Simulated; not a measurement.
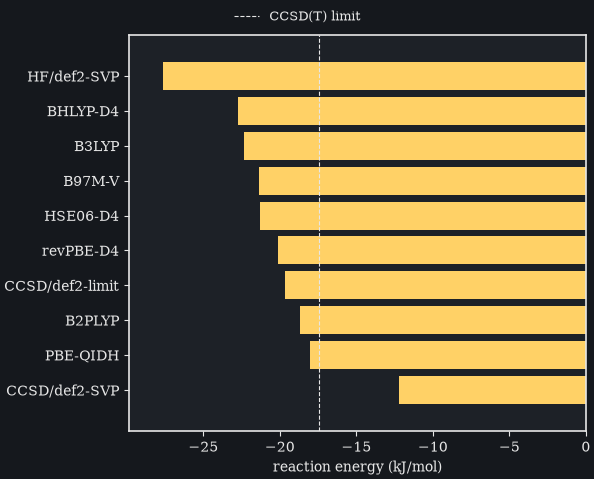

Electronic reaction energy of InSiH₃OF₂ ([F][In]([F])[O][SiH3]) + C₂H₆CdO (C[CH2][Cd][OH]) → C₂H₅F₂In (C[CH2][In]([F])[F]) + CdSiH₄O₂ ([OH][Cd][O][SiH3]) (SMILES in brackets) at several levels (functionals in def2-TZVPP unless a basis is named), isolated molecules at PBE0-D4 triple-zeta geometries, minima by their frequencies, no zero-point or thermal terms. The line is frozen-core CCSD(T) at the basis limit (MP2 extrapolated from triple and quadruple zeta, plus CCSD(T) less MP2 in a smaller set). B2PLYP and PBE-QIDH hold a correlation term that converges slowly with the basis, so part of the distance to the limit is basis error. No dispersion term is added to B3LYP, B2PLYP and PBE-QIDH. The distance of HF/def2-SVP and CCSD/def2-SVP to the limit includes basis error. Core potentials past Kr.

**What do zero-point energy and temperature add?**

Zero-point change 0.5 kJ/mol; at 298.15 K and 1 bar the CCSD(T) limit plus thermal terms gives an enthalpy of reaction of −16.8 and a free energy of −18.0 kJ/mol (harmonic PBE0-D4 modes, ideal gas).

**Give the values.**

| level | kJ/mol | less CCSD(T) limit |
| --- | --- | --- |
| HF/def2-SVP | −27.7 | −10.2 |
| BHLYP-D4 | −22.7 | −5.3 |
| B3LYP | −22.3 | −4.9 |
| B97M-V | −21.4 | −4.0 |
| HSE06-D4 | −21.3 | −3.8 |
| revPBE-D4 | −20.1 | −2.7 |
| CCSD/def2-limit | −19.7 | −2.2 |
| B2PLYP | −18.7 | −1.3 |
| PBE-QIDH | −18.0 | −0.6 |
| CCSD/def2-SVP | −12.2 | 5.2 |
| CCSD(T) limit | −17.4 | 0.0 |

Known limits of this run: outer-core shells are correlated without core-valence functions, which makes the correlated values less sure; spin-orbit coupling is left out, and with In it can shift these values; one conformer of each flexible molecule.
